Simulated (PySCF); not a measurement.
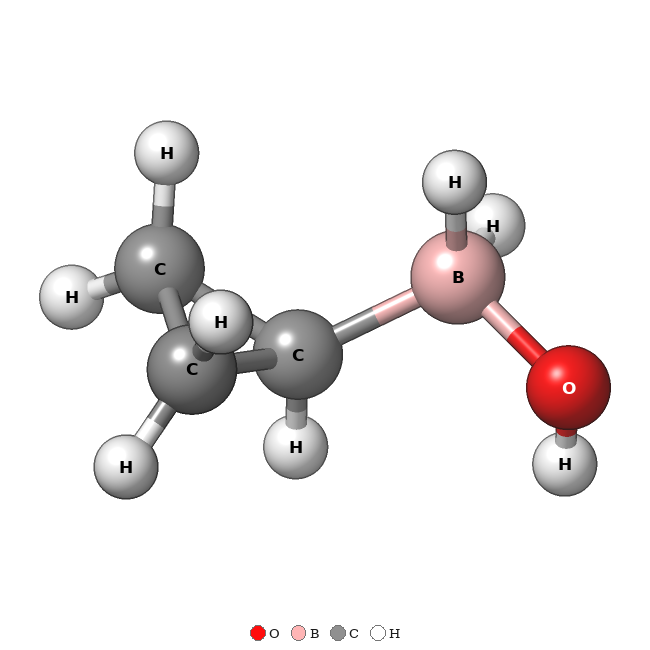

State: charge −1, singlet. The geometry was computed by an optimisation with GFN2-xTB. No frequency run is at hand to confirm it as a minimum. Method: CAM-B3LYP/def2-SVPD, gas phase (PySCF 2.14.0).

What is the HOMO energy (Kohn–Sham orbital)?

−2.68 eV.

Estimate the mean static polarisability.

67.7 bohr³.

The geometry is semi-empirical. Around B such bond lengths and angles can be off by a tenth of an ångström or more and by several degrees, and values that hang on the shape move with them.

The TDDFT CAM-B3LYP/def2-SVPD run behind this (13 atoms in its input) took 20 s on one thread (processor not recorded).
